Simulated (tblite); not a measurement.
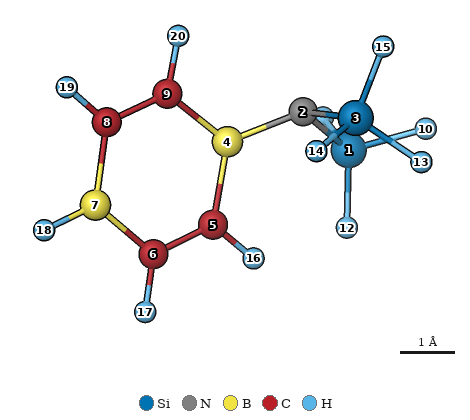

Fig. 1: The structure as given in the input (ball-and-stick view, seen at a tilt; atoms are numbered from 1 in the order of the input).

# Geometry relaxation of C4H11B2NSi2 (part 1 of 2)

C4H11B2NSi2, SMILES [SiH3]N([SiH3])B1C=CBC=C1, computed with GFN2-xTB geometry optimisation, gas phase (tblite 0.8.0).

It belongs to a series of runs on one base structure; here: H on B replaced by N(SiH3)2.

Input file
```
{"job": {"kind": "relax", "xc": "GFN2-xTB", "basis": "xTB"}, "charge": 0, "multiplicity": 1}
Si    -2.157800    -0.163500    -1.597500
N     -1.252400    -0.772900    -0.217400
Si    -2.026100    -0.292000     1.323400
B      0.225900    -0.399200    -0.254600
C      0.673000     1.058000    -0.620400
C      1.886900     1.504800    -0.372000
B      2.910400     0.558800     0.326800
C      2.525700    -0.896200     0.732700
C      1.294100    -1.325700     0.458000
H     -3.600700    -0.324000    -1.236900
H     -1.908600    -1.015900    -2.758700
H     -1.950700     1.231300    -1.897100
H     -3.153700     0.648600     1.071500
H     -1.099400     0.377600     2.244100
H     -2.652200    -1.460400     1.961400
H     -0.043700     1.708700    -1.100200
H      2.161900     2.522200    -0.643900
H      3.964900     0.954800     0.630500
H      3.229100    -1.565500     1.224600
H      0.968200    -2.338800     0.722700
```

The first line tells a small driver script what to run in tblite; the rest is the geometry in Å.

Run on 1 CPU thread, shared host.

Run as:
```bash
OMP_NUM_THREADS=1 python <driver script> task.json out
```

Log
```
step      E/eV     max force
  0    -625.56520    1.971
  1    -625.70061    1.301
  2    -625.78968    1.015
  3    -625.84020    0.777
  4    -625.89836    0.469
  5    -625.92220    0.349
  6    -625.94491    0.352
  7    -625.96702    0.433
  8    -625.99401    0.385
  9    -626.01502    0.282
 10    -626.03307    0.300
 11    -626.05031    0.378
 12    -626.07285    0.494
 13    -626.10285    0.511
 14    -626.13308    0.378
 15    -626.15328    0.305
 16    -626.16469    0.219
 17    -626.17412    0.212
 18    -626.18301    0.255
 19    -626.19106    0.223
 20    -626.19870    0.196
 21    -626.20607    0.188
 22    -626.21240    0.175
 23    -626.21685    0.176
 24    -626.22044    0.159
 25    -626.22443    0.156
 26    -626.22922    0.171
 27    -626.23432    0.146
 28    -626.23858    0.136
 29    -626.24191    0.150
 30    -626.24527    0.147
 31    -626.24912    0.140
 32    -626.25298    0.138
 33    -626.25618    0.116
 34    -626.25880    0.114
 35    -626.26156    0.103
 36    -626.26517    0.151
 37    -626.26956    0.170
 38    -626.27415    0.174
 39    -626.27888    0.172
 40    -626.28418    0.176
 41    -626.29005    0.179
 42    -626.29585    0.184
 43    -626.30128    0.221
 44    -626.30617    0.225
 45    -626.31130    0.187
 46    -626.31688    0.196
 47    -626.32240    0.207
 48    -626.32713    0.194
 49    -626.33168    0.148
 50    -626.33581    0.165
 51    -626.33947    0.139
 52    -626.34309    0.122
 53    -626.34808    0.212
 54    -626.35423    0.249
 55    -626.36100    0.218
 56    -626.36680    0.178
 57    -626.37263    0.199
 58    -626.37966    0.238
 59    -626.38911    0.267
 60    -626.39849    0.291
 61    -626.40581    0.181
 62    -626.41098    0.171
 63    -626.41549    0.168
 64    -626.41940    0.211
 65    -626.42387    0.184
 66    -626.42934    0.173
 67    -626.43485    0.197
 68    -626.43933    0.209
 69    -626.44299    0.176
 70    -626.44620    0.173
 71    -626.44954    0.154
 72    -626.45319    0.123
 73    -626.45548    0.114
 74    -626.45752    0.117
 75    -626.45971    0.112
 76    -626.46169    0.087
 77    -626.46299    0.077
 78    -626.46377    0.072
 79    -626.46451    0.070
 80    -626.46566    0.085
 81    -626.46691    0.083
 82    -626.46768    0.050
 83    -626.46798    0.032
 84    -626.46814    0.039
 85    -626.46837    0.043
 86    -626.46876    0.043
 87    -626.46930    0.046
 88    -626.46983    0.048
 89    -626.47024    0.053
 90    -626.47056    0.044
 91    -626.47084    0.029
 92    -626.47112    0.034
 93    -626.47148    0.045
 94    -626.47192    0.056
 95    -626.47243    0.051
 96    -626.47292    0.060
 97    -626.47341    0.065
 98    -626.47396    0.058
 99    -626.47459    0.055
100    -626.47518    0.048
101    -626.47559    0.041
102    -626.47585    0.033
103    -626.47607    0.028
104    -626.47626    0.033
105    -626.47644    0.029
106    -626.47659    0.029
107    -626.47677    0.032
108    -626.47696    0.027
109    -626.47712    0.026
110    -626.47724    0.019
111    -626.47732    0.019
112    -626.47741    0.023
113    -626.47752    0.023
114    -626.47764    0.022
115    -626.47775    0.023
116    -626.47785    0.025
117    -626.47795    0.022
118    -626.47806    0.025
119    -626.47817    0.024
120    -626.47829    0.027
121    -626.47845    0.038
122    -626.47868    0.040
123    -626.47897    0.033
124    -626.47927    0.030
125    -626.47947    0.028
126    -626.47961    0.030
127    -626.47975    0.033
128    -626.47993    0.033
129    -626.48020    0.033
130    -626.48056    0.044
131    -626.48096    0.058
132    -626.48135    0.040
133    -626.48159    0.029
134    -626.48174    0.026
135    -626.48186    0.042
136    -626.48209    0.055
137    -626.48235    0.049
138    -626.48263    0.039
139    -626.48281    0.024
140    -626.48290    0.025
141    -626.48297    0.023
142    -626.48305    0.018
143    -626.48312    0.015
144    -626.48319    0.017
145    -626.48326    0.019
146    -626.48331    0.017
147    -626.48336    0.014
148    -626.48339    0.011
149    -626.48341    0.008
```

Trajectory as extended XYZ (Å, eV, eV/Å), 11 of the 150 frames kept, from step=0 to step=149
```
20
Properties=species:S:1:pos:R:3:forces:R:3 step=0 energy=-625.56520
Si   -2.1578   -0.1635   -1.5975   -0.8970  -0.8950   0.1610
N    -1.2524   -0.7729   -0.2174    1.1370   1.5820   0.2980
Si   -2.0261   -0.2920    1.3234   -0.1130  -0.2310  -0.2730
B     0.2259   -0.3992   -0.2546   -1.1570  -0.3960   0.9870
C     0.6730    1.0580   -0.6204   -1.3650  -0.8290  -0.7710
C     1.8869    1.5048   -0.3720    1.4800   0.0170   0.3980
B     2.9104    0.5588    0.3268    0.3700   0.0570   0.3250
C     2.5257   -0.8962    0.7327    0.2000   0.4180  -0.2030
C     1.2941   -1.3257    0.4580   -1.2750  -0.4860  -0.4280
H    -3.6007   -0.3240   -1.2369    0.4690   0.0220  -0.1660
H    -1.9086   -1.0159   -2.7587    0.2290  -0.0040   0.0280
H    -1.9507    1.2313   -1.8971    0.0080   0.3980  -0.1930
H    -3.1537    0.6486    1.0715    0.3620  -0.1330   0.0780
H    -1.0994    0.3776    2.2441    0.0470  -0.1060  -0.1140
H    -2.6522   -1.4604    1.9614    0.2450  -0.0580  -0.1710
H    -0.0437    1.7087   -1.1002   -0.1130   0.2360  -0.0270
H     2.1619    2.5222   -0.6439   -0.0410  -0.0290   0.1060
H     3.9649    0.9548    0.6305    0.2260   0.1250  -0.0420
H     3.2291   -1.5655    1.2246   -0.0420   0.1190  -0.0100
H     0.9682   -2.3388    0.7227    0.2290   0.1920   0.0160
20
Properties=species:S:1:pos:R:3:forces:R:3 step=15 energy=-626.15328
Si   -2.2126   -0.1248   -1.6143   -0.0630  -0.1570  -0.0520
N    -1.2910   -0.3487   -0.1436    0.1260   0.1390  -0.0360
Si   -2.0437   -0.2920    1.4268    0.0330  -0.0760  -0.0320
B     0.1451   -0.2578   -0.1756    0.0930   0.0020  -0.1880
C     0.7443    1.0371   -0.7958    0.0720   0.2060   0.2130
C     1.9472    1.4832   -0.3820    0.0820  -0.0720   0.1000
B     2.9267    0.5498    0.3886    0.0300  -0.0020  -0.0080
C     2.4182   -0.8726    0.7581    0.0500   0.0360  -0.1830
C     1.1503   -1.2480    0.5014   -0.0660   0.0190   0.0470
H    -3.5978   -0.4956   -1.2990    0.0890   0.0790   0.0340
H    -1.6608   -1.0933   -2.5647    0.0450   0.0280  -0.0610
H    -2.1715    1.2283   -2.1957   -0.0050  -0.0910   0.1330
H    -3.1638    0.6390    1.2973   -0.0600  -0.0290   0.0810
H    -1.0619    0.2135    2.3789    0.0550   0.0670   0.1150
H    -2.4461   -1.6397    1.8083   -0.1300  -0.1400   0.0380
H     0.0711    1.7322   -1.2874    0.0360   0.0230  -0.1720
H     2.2245    2.5187   -0.5892   -0.0060  -0.1550  -0.0740
H     4.0324    0.8804    0.6325   -0.1500  -0.0150  -0.0360
H     3.1131   -1.6213    1.1405   -0.0950   0.1130   0.0850
H     0.8713   -2.2778    0.7118   -0.1330   0.0260  -0.0010
20
Properties=species:S:1:pos:R:3:forces:R:3 step=30 energy=-626.24527
Si   -2.2041   -0.1643   -1.5941   -0.0590   0.0260  -0.0710
N    -1.2865   -0.2309   -0.1138   -0.0880   0.0650   0.0030
Si   -2.0293   -0.3667    1.4612   -0.0410  -0.0340   0.0260
B     0.1399   -0.1300   -0.2129   -0.0520   0.0220  -0.0340
C     0.7949    1.1282   -0.8592    0.0360   0.0120   0.0100
C     2.0151    1.5037   -0.4289    0.0270   0.0080   0.0750
B     2.9193    0.5361    0.3854    0.0370   0.0410  -0.0540
C     2.3448   -0.8593    0.7480    0.1040   0.0660   0.0670
C     1.0641   -1.1666    0.4853    0.0900   0.0040   0.0140
H    -3.5629   -0.5853   -1.2501    0.0340  -0.0040  -0.0190
H    -1.5689   -1.0847   -2.5472   -0.0490   0.0040   0.0270
H    -2.2147    1.1816   -2.1723   -0.0320   0.0510   0.0140
H    -3.2033    0.5175    1.4699    0.0630  -0.0530  -0.0270
H    -1.0530    0.1037    2.4489   -0.0240  -0.0590  -0.0260
H    -2.4455   -1.7509    1.7297    0.0420   0.0370  -0.0350
H     0.2154    1.8157   -1.4715   -0.0290  -0.0340   0.0460
H     2.3763    2.5008   -0.6800    0.0060  -0.1010  -0.1070
H     4.0266    0.8305    0.6508   -0.0680  -0.0210   0.0090
H     2.9739   -1.6118    1.2127    0.0630  -0.0330   0.0540
H     0.6926   -2.1567    0.7350   -0.0590   0.0020   0.0280
20
Properties=species:S:1:pos:R:3:forces:R:3 step=45 energy=-626.31130
Si   -2.2546   -0.0814   -1.5805    0.0900   0.0660   0.0220
N    -1.2969   -0.1648   -0.1225    0.0550  -0.0060  -0.0260
Si   -2.0293   -0.5108    1.4301   -0.0010  -0.0110  -0.0400
B     0.1283   -0.0326   -0.1595    0.0110   0.1200  -0.0310
C     0.8463    1.1730   -0.8658   -0.0980  -0.1100  -0.0450
C     2.1382    1.4434   -0.5987   -0.0480  -0.0870  -0.0660
B     2.9659    0.5382    0.3558   -0.0750   0.0090   0.0690
C     2.3161   -0.7805    0.8533    0.0130  -0.0800  -0.0370
C     1.0216   -1.0517    0.6163   -0.0250   0.0670  -0.0750
H    -3.5731   -0.5972   -1.2444   -0.1700  -0.0080   0.0770
H    -1.6560   -0.9784   -2.5696    0.0980   0.0250  -0.0660
H    -2.3547    1.2876   -2.0880    0.0280   0.0380   0.0040
H    -3.2162    0.3435    1.5009   -0.0110  -0.0210   0.0370
H    -1.0585   -0.1481    2.4630   -0.0410   0.0040   0.0190
H    -2.3892   -1.9269    1.5321   -0.0310  -0.0370  -0.0150
H     0.2705    1.8548   -1.4937    0.0820  -0.0840   0.0310
H     2.5986    2.3216   -1.0491   -0.0760  -0.0040   0.0410
H     4.0399    0.8490    0.7074    0.0390   0.0110  -0.0200
H     2.9053   -1.5216    1.3849    0.0930  -0.0160   0.0400
H     0.5926   -2.0066    0.9248    0.0680   0.1230   0.0800
20
Properties=species:S:1:pos:R:3:forces:R:3 step=60 energy=-626.39849
Si   -2.2462    0.1040   -1.5300   -0.0820  -0.0070  -0.0300
N    -1.2797   -0.1732   -0.0952    0.0410   0.0160  -0.0110
Si   -2.0873   -0.7163    1.3673    0.0110   0.0980   0.0420
B     0.1346   -0.0150   -0.0875    0.0770  -0.1980   0.1330
C     0.8740    1.0309   -0.9764    0.0470   0.1470   0.0320
C     2.1828    1.2895   -0.7950   -0.0510   0.0940  -0.0390
B     3.0055    0.5411    0.2830   -0.0540  -0.0110  -0.0110
C     2.3585   -0.7111    0.9296   -0.0240  -0.0290   0.0490
C     1.0281   -0.9080    0.8442    0.0870  -0.0150   0.0540
H    -3.5660   -0.4484   -1.2078    0.0020   0.0530  -0.0520
H    -1.6679   -0.6501   -2.6436    0.0720   0.0140   0.0000
H    -2.3612    1.5245   -1.8782    0.0370  -0.0190   0.0870
H    -3.2943    0.1029    1.5012   -0.0220  -0.0410  -0.0060
H    -1.1937   -0.4282    2.4867   -0.0610  -0.0200   0.0590
H    -2.4082   -2.1394    1.2559   -0.0190  -0.0370   0.0000
H     0.3136    1.6625   -1.6610   -0.0620  -0.0690  -0.0870
H     2.6353    2.1084   -1.3534   -0.0270  -0.0820  -0.0370
H     4.0311    0.9868    0.6466   -0.0250  -0.1210   0.0210
H     2.9587   -1.4039    1.5205   -0.0770   0.0730   0.0040
H     0.5771   -1.7462    1.3900    0.1310   0.1550  -0.2090
```

The GFN2-xTB geometry optimisation behind this (20 atoms in its input) took 2.6 s of wall time on one thread of Arm Neoverse N1, with a peak memory of 0.18 GiB. The machine was shared, so the time is rough.
